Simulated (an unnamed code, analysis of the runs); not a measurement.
# From contact to tunnelling in a linear Ru chain, part 3 of 4

Aim: how does the conductance of a linear Ru chain fall as one bond is opened?

unnamed code; DFT LDA, plane waves, PAW; relaxation of a chain's period (the session's first sound run).

So far, conductance of the junction (G₀): step 4 (transmission between the leads, stretch of the bond -0.2 Å) 5.79; step 5 (stretch of the bond 0.3 Å) 5.38. Also conductance of the lead as this run defines it (G₀): step 3 (the wire at its relaxed period) 6.00.

### 6. Landauer integrals

This step: Landauer integrals over the computed T(E), interpolated linearly between its energies (analysis of the runs above).

Conductance and thermopower are moments of T(E) over the thermal window; sliding the window along E stands for a gate that leaves T(E) rigid.

This step gave:

* conductance at 300 K, interpolated from T(E): 5.375 G₀
* thermopower at 300 K: 0.3661 μV/K
* Lorenz number over L0: 0.9932

T(E) held rigid; rough near sharp steps of T(E). Conductance at 300 K against shift of the leads' level:

| shift of the leads' level (eV) | conductance at 300 K (G₀) |
| --- | --- |
| -1.50 | 2.80 |
| -1.25 | 3.42 |
| -1.00 | 3.88 |
| -0.75 | 4.36 |
| -0.50 | 4.84 |
| -0.25 | 5.26 |
| 0.00 | 5.38 |
| 0.25 | 4.22 |
| 0.50 | 3.54 |
| 0.75 | 3.53 |
| 1.00 | 3.49 |
| 1.25 | 3.45 |
| 1.50 | 3.39 |

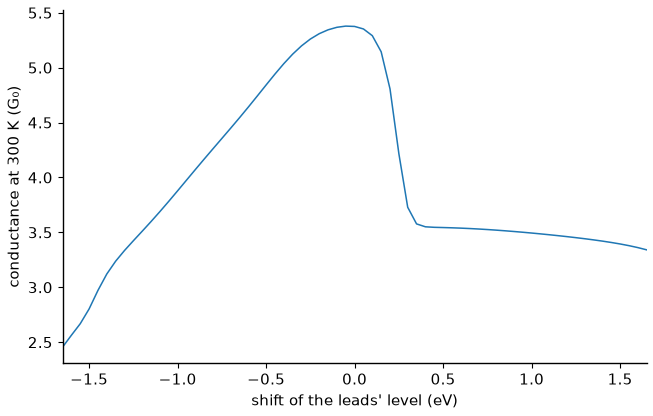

Conductance at 300 K against shift of the leads' level.

T(E) held rigid; rough near sharp steps of T(E). Thermopower at 300 K against shift of the leads' level:

| shift of the leads' level (eV) | thermopower at 300 K (μV/K) |
| --- | --- |
| -1.50 | -8.02 |
| -1.25 | -3.76 |
| -1.00 | -3.63 |
| -0.75 | -3.15 |
| -0.50 | -3.03 |
| -0.25 | -1.54 |
| 0.00 | 0.366 |
| 0.25 | 19.6 |
| 0.50 | 0.100 |
| 0.75 | 0.214 |
| 1.00 | 0.311 |
| 1.25 | 0.404 |
| 1.50 | 0.627 |

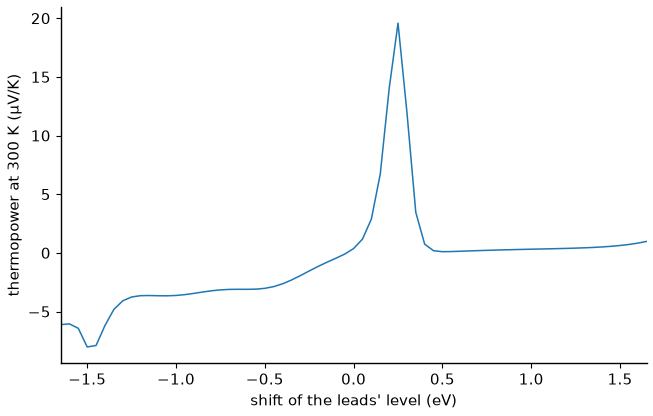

Thermopower at 300 K against shift of the leads' level.

The two levels move by half the bias each and T(E) is held rigid. Table of current from the zero-bias T(E) by bias:

| bias (V) | current from the zero-bias T(E) (μA) |
| --- | --- |
| 0.000 | 0 |
| 0.100 | 41.6 |
| 0.200 | 83.1 |
| 0.300 | 124 |
| 0.400 | 164 |
| 0.500 | 202 |
| 0.600 | 238 |
| 0.700 | 272 |
| 0.800 | 305 |
| 0.900 | 338 |
| 1.000 | 371 |
| 1.100 | 403 |
| 1.200 | 435 |
| 1.300 | 467 |
| 1.400 | 498 |
| 1.500 | 528 |
| 1.600 | 559 |
| 1.700 | 589 |
| 1.800 | 618 |
| 1.900 | 647 |
| 2.000 | 676 |

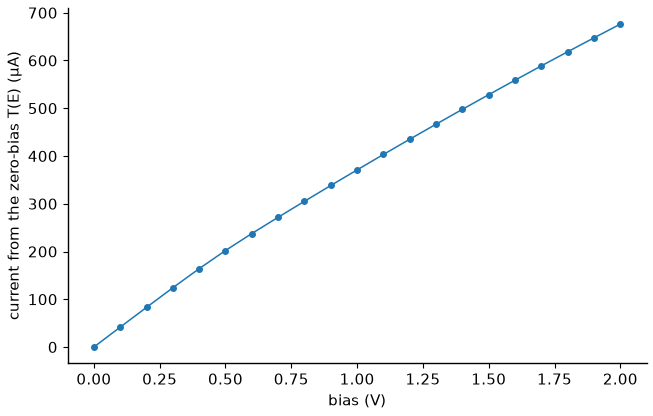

Current from the zero-bias T(E), plotted against bias.

By hand, Mott's formula: S = −(π²k²T/3e) d ln T/dE, and π²k²T/3e = 7.33 μV/K × eV at 300 K. The computed T is 5.38 at -0.075 eV and 5.36 at +0.065 eV, so d ln T/dE ≈ -0.0291 per eV and S ≈ 0.213 μV/K, against 0.366 from the integrals.

The thermopower is 0.366 μV/K. The Lorenz ratio is 0.99, where the Wiedemann-Franz law gives 1. Moving the level by up to 0.1 eV either way gives -0.46 to 2.9 μV/K.

### 7. The open system, stretch of the bond 0.7 Å

This step: DFT LDA, plane waves, PAW; transmission of a junction in a chain (unnamed code).

The bond is now opened by 0.7 Å, the other bonds kept.

The cell differs from the one that the last finished run ended in (c 25.962 → 26.362 Å).

File input.yaml:

```yaml
crystal:
  lattice:
    - [7.5, 0.0, 0.0]
    - [0.0, 7.5, 0.0]
    - [0.0, 0.0, 26.3616740585]
  atoms:
    - { symbol: Ru, position: [0.5, 0.5, 0.0] }
    - { symbol: Ru, position: [0.5, 0.5, 0.081120525] }
    - { symbol: Ru, position: [0.5, 0.5, 0.16224105] }
    - { symbol: Ru, position: [0.5, 0.5, 0.243361575] }
    - { symbol: Ru, position: [0.5, 0.5, 0.3244821] }
    - { symbol: Ru, position: [0.5, 0.5, 0.405602625] }
    - { symbol: Ru, position: [0.5, 0.5, 0.51327685] }
    - { symbol: Ru, position: [0.5, 0.5, 0.594397375] }
    - { symbol: Ru, position: [0.5, 0.5, 0.6755179] }
    - { symbol: Ru, position: [0.5, 0.5, 0.756638425] }
    - { symbol: Ru, position: [0.5, 0.5, 0.83775895] }
    - { symbol: Ru, position: [0.5, 0.5, 0.918879475] }
kpoints:
  mp_grid: { grid: [1, 1, 5] }
scf:
  occupations: { method: fermi_dirac, width: 0.05 }
hamiltonian:
  xc: lda
output:
  transmission:
    e_range: [-2, 2]
    de: 0.035
    kmesh: [1, 1]
    reduced_basis: true
    leads: [[11, 0]]
  dos: { projected: true, e_range: [-4, 3] }
  write_potential: true
  write_density: true
  volumetric_format: npy
```

Started as:

```console
> dft run input.yaml --threads 4 --pin off --max-ram 8192MiB --backend cpu --events-out ev --progress --plain --runs-dir out
```

Numbers of over 12 decimals in the logs are rounded to 6 here.

The log of the run:

```text
[...]
Crystal: 12 atoms, lattice volume = 1482.844 Å³
Basis set: ecut = 420 eV, 28993 PW (Γ)
Bands: 116, of which v1, the nominal top of the filled ones, is band 96 counted from 1 (95 counted from 0)
Symmetry: 16 space group operations
[...]
k-points: 3 of 5
[...]
basis      : 497 plane waves across, 33 finite elements along
  points     : 1, standing for a mesh of 1 x 1
[...]
filled         : 6.6 meV over the level at which it is neutral
    channels       : 6.000000e0 a spin
[...]
junction   : crystal 0 to crystal 0, -0.37 to 23.85 Å
    transmission   : 3.288334e0 a spin
[...]
conductance    : 4.4945e14 S/m² at 300 K (4.4923e14 on every other energy)
[...]
resistance     : 1.0150e-3 Ω µm² beyond half of each lead's own
[key lines of the parts left out:]
SCF converged after 11 iterations
Free energy (F): -69041.315014 eV
Fermi energy:    -2.169923 eV
```

Wall time 21 s (4 threads of Intel Xeon 6975P-C (Granite Rapids), shared host); peak memory 2.6 GiB; 75 s of CPU time.

The transmission, one spin by energy, zero at the Fermi level:

| energy (eV) | transmission, one spin |
| --- | --- |
| -2.0000 | 0.870 |
| -1.7550 | 0.980 |
| -1.5100 | 1.27 |
| -1.2650 | 1.62 |
| -0.9850 | 1.84 |
| -0.7400 | 2.08 |
| -0.4950 | 2.38 |
| -0.2500 | 2.97 |
| -0.0400 | 3.30 |
| -0.0050 | 3.29 |
| 0.2400 | 2.38 |
| 0.4850 | 2.28 |
| 0.7650 | 2.26 |
| 1.0100 | 2.23 |
| 1.2550 | 2.21 |
| 1.5000 | 2.19 |
| 1.7450 | 2.16 |

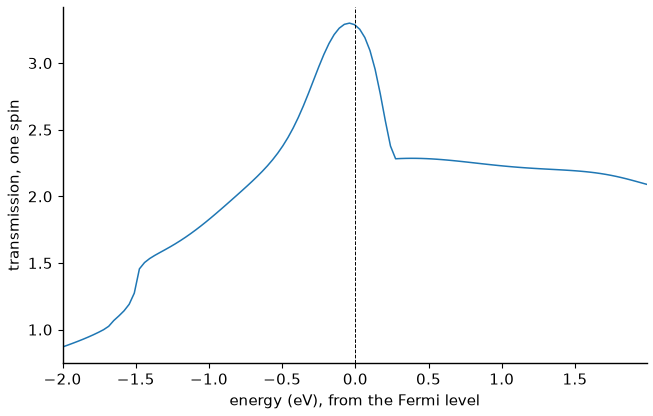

Transmission, one spin, plotted against energy.

The conductance is 3.26 G₀, with 6 channels a spin open in the lead. The conductance is 0.61 times that of the last run that gave one. The lead's Hamiltonian steps by 11.1 meV, which the program lets pass, though it counts in the error estimate.

### 8. The open system, stretch of the bond 1.2 Å

The bond is now opened by 1.2 Å, the other bonds kept.

The cell differs from the one that the last finished run ended in (c 26.362 → 26.862 Å).

input.yaml, the sections that differ from step 7:

```yaml
crystal:
  lattice:
    - [7.5, 0.0, 0.0]
    - [0.0, 7.5, 0.0]
    - [0.0, 0.0, 26.8616740585]
  atoms:
    - { symbol: Ru, position: [0.5, 0.5, 0.0] }
    - { symbol: Ru, position: [0.5, 0.5, 0.079610557] }
    - { symbol: Ru, position: [0.5, 0.5, 0.159221114] }
    - { symbol: Ru, position: [0.5, 0.5, 0.238831671] }
    - { symbol: Ru, position: [0.5, 0.5, 0.318442229] }
    - { symbol: Ru, position: [0.5, 0.5, 0.398052786] }
    - { symbol: Ru, position: [0.5, 0.5, 0.522336657] }
    - { symbol: Ru, position: [0.5, 0.5, 0.601947214] }
    - { symbol: Ru, position: [0.5, 0.5, 0.681557771] }
    - { symbol: Ru, position: [0.5, 0.5, 0.761168329] }
    - { symbol: Ru, position: [0.5, 0.5, 0.840778886] }
    - { symbol: Ru, position: [0.5, 0.5, 0.920389443] }
# kpoints, scf, hamiltonian, output: as in step 7
```

The log of the run:

```text
[...]
Crystal: 12 atoms, lattice volume = 1510.969 Å³
Basis set: ecut = 420 eV, 29577 PW (Γ)
Bands: 116, of which v1, the nominal top of the filled ones, is band 96 counted from 1 (95 counted from 0)
Symmetry: 16 space group operations
[...]
k-points: 3 of 5
[...]
basis      : 497 plane waves across, 34 finite elements along
  points     : 1, standing for a mesh of 1 x 1
[...]
filled         : 9.8 meV over the level at which it is neutral
    channels       : 6.000000e0 a spin
[...]
junction   : crystal 0 to crystal 0, -0.37 to 24.35 Å
    transmission   : 1.539869e0 a spin
[...]
conductance    : 2.1121e14 S/m² at 300 K (2.1116e14 on every other energy)
[...]
resistance     : 3.5247e-3 Ω µm² beyond half of each lead's own
[key lines of the parts left out:]
SCF converged after 12 iterations
Free energy (F): -69040.629092 eV
Fermi energy:    -2.193936 eV
```

Run time: 22 s. Hardware: 4 threads; peak memory 2.6 GiB.

The conductance is 1.53 G₀, with 6 channels a spin open in the lead. The conductance is 0.47 times that of the last run that gave one. The lead's Hamiltonian steps by 23.0 meV, which the program lets pass, though it counts in the error estimate.

### 9. Transmission between the leads, stretch of the bond 1.8 Å

The bond is now opened by 1.8 Å, the other bonds kept.

The cell differs from the one that the last finished run ended in (c 26.862 → 27.462 Å).

File input.yaml:

```yaml
crystal:
  lattice:
    - [7.5, 0.0, 0.0]
    - [0.0, 7.5, 0.0]
    - [0.0, 0.0, 27.4616740585]
  atoms:
    - { symbol: Ru, position: [0.5, 0.5, 0.0] }
    - { symbol: Ru, position: [0.5, 0.5, 0.077871175] }
    - { symbol: Ru, position: [0.5, 0.5, 0.155742351] }
    - { symbol: Ru, position: [0.5, 0.5, 0.233613526] }
    - { symbol: Ru, position: [0.5, 0.5, 0.311484702] }
    - { symbol: Ru, position: [0.5, 0.5, 0.389355877] }
    - { symbol: Ru, position: [0.5, 0.5, 0.532772947] }
    - { symbol: Ru, position: [0.5, 0.5, 0.610644123] }
    - { symbol: Ru, position: [0.5, 0.5, 0.688515298] }
    - { symbol: Ru, position: [0.5, 0.5, 0.766386474] }
    - { symbol: Ru, position: [0.5, 0.5, 0.844257649] }
    - { symbol: Ru, position: [0.5, 0.5, 0.922128825] }
kpoints:
  mp_grid: { grid: [1, 1, 5] }
scf:
  occupations: { method: fermi_dirac, width: 0.05 }
hamiltonian:
  xc: lda
output:
  transmission:
    e_range: [-2, 2]
    de: 0.035
    kmesh: [1, 1]
    reduced_basis: true
    leads: [[11, 0]]
  dos: { projected: true, e_range: [-4, 3] }
  write_potential: true
  write_density: true
  volumetric_format: npy
  elf: true
```

The log of the run:

```text
[...]
Crystal: 12 atoms, lattice volume = 1544.719 Å³
Basis set: ecut = 420 eV, 30243 PW (Γ)
Bands: 116, of which v1, the nominal top of the filled ones, is band 96 counted from 1 (95 counted from 0)
Symmetry: 16 space group operations
[...]
k-points: 3 of 5
[...]
basis      : 497 plane waves across, 35 finite elements along
  points     : 1, standing for a mesh of 1 x 1
[...]
filled         : 8.6 meV over the level at which it is neutral
    channels       : 6.000000e0 a spin
[...]
junction   : crystal 0 to crystal 0, -0.37 to 24.95 Å
    transmission   : 8.474372e-1 a spin
[...]
conductance    : 1.1672e14 S/m² at 300 K (1.1673e14 on every other energy)
[...]
resistance     : 7.3572e-3 Ω µm² beyond half of each lead's own
[key lines of the parts left out:]
SCF converged after 12 iterations
Free energy (F): -69040.157559 eV
Fermi energy:    -2.218492 eV
```

The job ended after 22 s (4 threads; peak memory 2.7 GiB).

The transmission, one spin by energy, zero at the Fermi level:

| energy (eV) | transmission, one spin |
| --- | --- |
| -2.000 | 0.0415 |
| -1.790 | 0.0482 |
| -1.615 | 0.0571 |
| -1.405 | 0.217 |
| -1.195 | 0.292 |
| -0.985 | 0.373 |
| -0.810 | 0.456 |
| -0.600 | 0.575 |
| -0.390 | 0.695 |
| -0.215 | 0.785 |
| -0.005 | 0.847 |
| 0.205 | 0.860 |
| 0.415 | 0.889 |
| 0.590 | 0.915 |
| 0.800 | 0.946 |
| 1.010 | 0.976 |
| 1.185 | 1.00 |
| 1.395 | 1.03 |
| 1.605 | 1.06 |
| 1.815 | 1.09 |

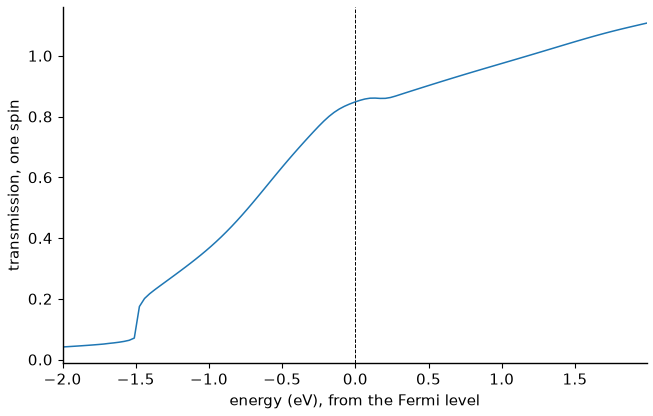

Transmission, one spin, plotted against energy.

The conductance is 0.847 G₀, with 6 channels a spin open in the lead. The conductance is 0.55 times that of the last run that gave one. The lead's Hamiltonian steps by 33.2 meV, which the program calls too much for a lead.

### 10. Conductance and thermopower from T(E)

This step: Landauer integrals over the computed T(E), interpolated linearly between its energies (analysis of the runs above).

This step gave:

```
conductance at 300 K, interpolated from T(E) : 0.8473 G₀
thermopower at 300 K                         : -1.438 μV/K
Lorenz number over L0                        : 0.9951
```

T(E) held rigid; rough near sharp steps of T(E). The conductance at 300 K by shift of the leads' level:

| shift of the leads' level (eV) | conductance at 300 K (G₀) |
| --- | --- |
| -1.50 | 0.119 |
| -1.25 | 0.272 |
| -1.00 | 0.367 |
| -0.75 | 0.489 |
| -0.50 | 0.633 |
| -0.25 | 0.767 |
| 0.00 | 0.847 |
| 0.25 | 0.865 |
| 0.50 | 0.902 |
| 0.75 | 0.939 |
| 1.00 | 0.975 |
| 1.25 | 1.01 |
| 1.50 | 1.05 |

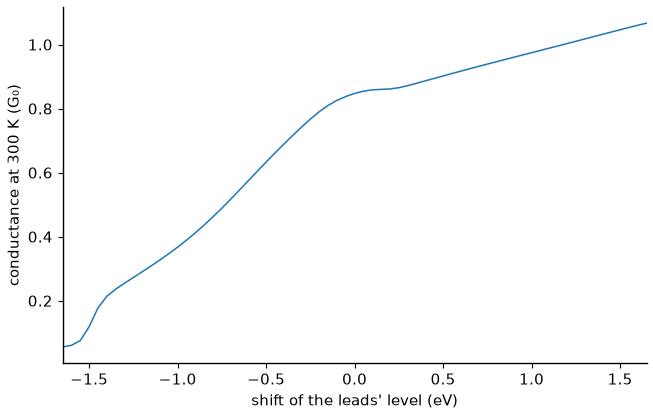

Conductance at 300 K, plotted against shift of the leads' level.

T(E) held rigid; rough near sharp steps of T(E). Table of thermopower at 300 K by shift of the leads' level:

| shift of the leads' level (eV) | thermopower at 300 K (μV/K) |
| --- | --- |
| -1.50 | -66.0 |
| -1.25 | -9.63 |
| -1.00 | -8.41 |
| -0.75 | -8.23 |
| -0.50 | -6.61 |
| -0.25 | -4.59 |
| 0.00 | -1.44 |
| 0.25 | -0.880 |
| 0.50 | -1.23 |
| 0.75 | -1.13 |
| 1.00 | -1.06 |
| 1.25 | -1.04 |
| 1.50 | -0.994 |

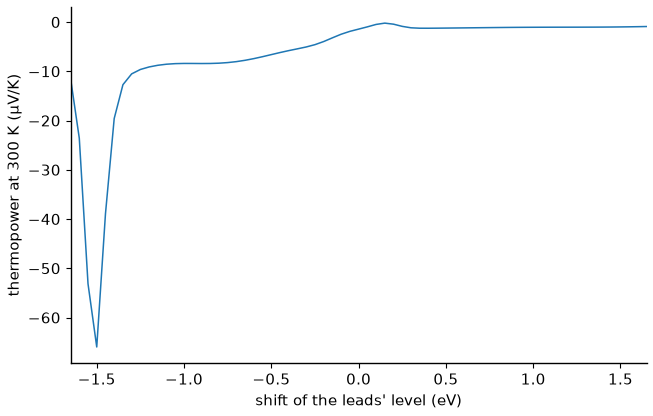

Thermopower at 300 K against shift of the leads' level.

The two levels move by half the bias each and T(E) is held rigid. The current from the zero-bias T(E) by bias:

| bias (V) | current from the zero-bias T(E) (μA) |
| --- | --- |
| 0.000 | 0 |
| 0.100 | 6.56 |
| 0.200 | 13.1 |
| 0.300 | 19.6 |
| 0.400 | 26.0 |
| 0.500 | 32.4 |
| 0.600 | 38.7 |
| 0.700 | 44.9 |
| 0.800 | 51.0 |
| 0.900 | 57.1 |
| 1.000 | 63.1 |
| 1.100 | 69.0 |
| 1.200 | 74.8 |
| 1.300 | 80.6 |
| 1.400 | 86.2 |
| 1.500 | 91.8 |
| 1.600 | 97.3 |
| 1.700 | 103 |
| 1.800 | 108 |
| 1.900 | 113 |
| 2.000 | 119 |

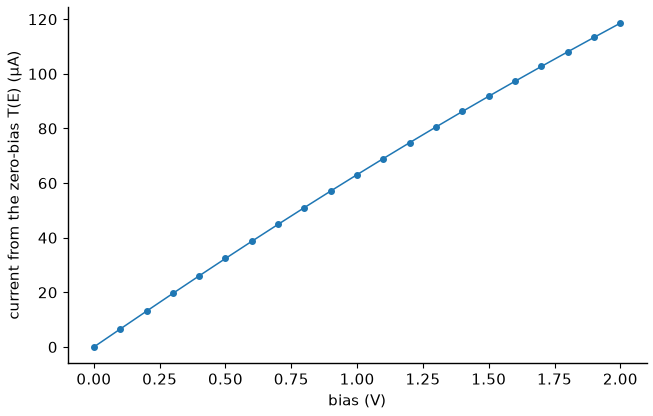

Current from the zero-bias T(E), plotted against bias.

The thermopower is -1.44 μV/K. The Lorenz ratio is 1.00, where the Wiedemann-Franz law gives 1. Moving the level by up to 0.1 eV either way gives -2.5 to -0.49 μV/K.

### 11. Transmission, stretch of the bond 2.5 Å

This step: DFT LDA, plane waves, PAW; transmission of a junction in a chain (unnamed code).

The bond is now opened by 2.5 Å, the other bonds kept.

The cell differs from the one that the last finished run ended in (c 27.462 → 28.162 Å).

File input.yaml:

```yaml
crystal:
  lattice:
    - [7.5, 0.0, 0.0]
    - [0.0, 7.5, 0.0]
    - [0.0, 0.0, 28.1616740585]
  atoms:
    - { symbol: Ru, position: [0.5, 0.5, 0.0] }
    - { symbol: Ru, position: [0.5, 0.5, 0.075935572] }
    - { symbol: Ru, position: [0.5, 0.5, 0.151871145] }
    - { symbol: Ru, position: [0.5, 0.5, 0.227806717] }
    - { symbol: Ru, position: [0.5, 0.5, 0.303742289] }
    - { symbol: Ru, position: [0.5, 0.5, 0.379677862] }
    - { symbol: Ru, position: [0.5, 0.5, 0.544386566] }
    - { symbol: Ru, position: [0.5, 0.5, 0.620322138] }
    - { symbol: Ru, position: [0.5, 0.5, 0.696257711] }
    - { symbol: Ru, position: [0.5, 0.5, 0.772193283] }
    - { symbol: Ru, position: [0.5, 0.5, 0.848128855] }
    - { symbol: Ru, position: [0.5, 0.5, 0.924064428] }
kpoints:
  mp_grid: { grid: [1, 1, 5] }
scf:
  occupations: { method: fermi_dirac, width: 0.05 }
hamiltonian:
  xc: lda
output:
  transmission:
    e_range: [-2, 2]
    de: 0.035
    kmesh: [1, 1]
    reduced_basis: true
    leads: [[11, 0]]
  dos: { projected: true, e_range: [-4, 3] }
  write_potential: true
  write_density: true
  volumetric_format: npy
```

The log of the run:

```text
[...]
Crystal: 12 atoms, lattice volume = 1584.094 Å³
Basis set: ecut = 420 eV, 30999 PW (Γ)
Bands: 116, of which v1, the nominal top of the filled ones, is band 96 counted from 1 (95 counted from 0)
Symmetry: 16 space group operations
[...]
k-points: 3 of 5
[...]
basis      : 497 plane waves across, 36 finite elements along
  points     : 1, standing for a mesh of 1 x 1
[...]
filled         : 7.2 meV over the level at which it is neutral
    channels       : 6.000000e0 a spin
[...]
junction   : crystal 0 to crystal 0, -0.37 to 25.65 Å
    transmission   : 3.848334e-1 a spin
[...]
conductance    : 5.3099e13 S/m² at 300 K (5.3114e13 on every other energy)
[...]
resistance     : 1.7623e-2 Ω µm² beyond half of each lead's own
[key lines of the parts left out:]
SCF converged after 13 iterations
Free energy (F): -69039.914837 eV
Fermi energy:    -2.233737 eV
```

Wall time 23 s (4 threads); peak memory 2.7 GiB; 81 s of CPU time.

Table of transmission, one spin by energy, zero at the Fermi level:

| energy (eV) | transmission, one spin |
| --- | --- |
| -2.000 | 0.00606 |
| -1.790 | 0.00713 |
| -1.615 | 0.00843 |
| -1.405 | 0.0461 |
| -1.195 | 0.0717 |
| -0.985 | 0.0979 |
| -0.810 | 0.128 |
| -0.600 | 0.186 |
| -0.390 | 0.265 |
| -0.215 | 0.329 |
| -0.005 | 0.385 |
| 0.205 | 0.422 |
| 0.415 | 0.462 |
| 0.590 | 0.498 |
| 0.800 | 0.546 |
| 1.010 | 0.594 |
| 1.185 | 0.634 |
| 1.395 | 0.679 |
| 1.605 | 0.722 |
| 1.815 | 0.758 |

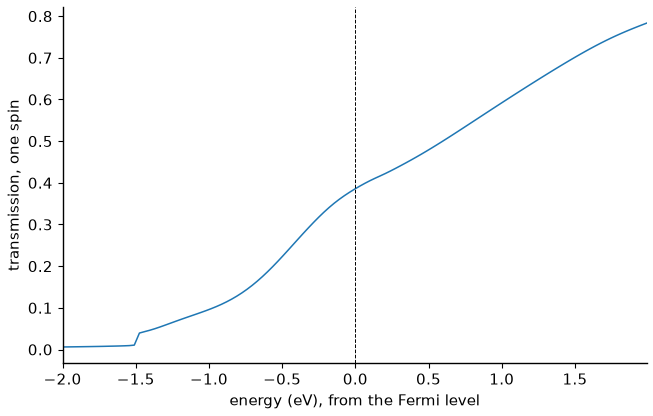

Transmission, one spin against energy.

The conductance is 0.385 G₀, with 6 channels a spin open in the lead. The conductance is 0.45 times that of the last run that gave one. The lead's Hamiltonian steps by 39.8 meV, which the program calls too much for a lead.

(Part 3 of 4 ends here.)

[Logs are printed without paths, hosts, clocks, repeated set-up lines and the standing remarks that a program may print on its own settings, such as how far it seeks lower states.]

[Hosts, paths, dates, database ids (printed as entryN), source tags and the programs' standing remarks are cut or masked in the printed files.]
